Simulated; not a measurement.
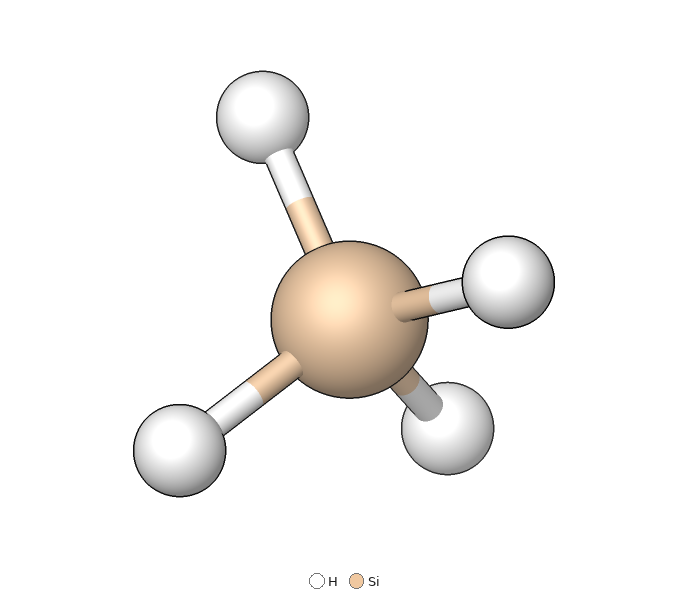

Computed geometry: PBE0-D4/def2-TZVP optimisation. Method: RKS PBE0-D4/def2-TZVPP.

Computed properties:

The species is SiH4.
- HOMO energy (Kohn–Sham orbital): −9.86 eV
- LUMO energy (Kohn–Sham orbital): 1.06 eV
- HOMO–LUMO gap: 10.91 eV

The PBE0-D4/def2-TZVPP run behind this (5 atoms in its input) took 0.25 s of wall time on 8 threads of Arm Neoverse V1. The host was shared, so the time is rough. The program was a development build.
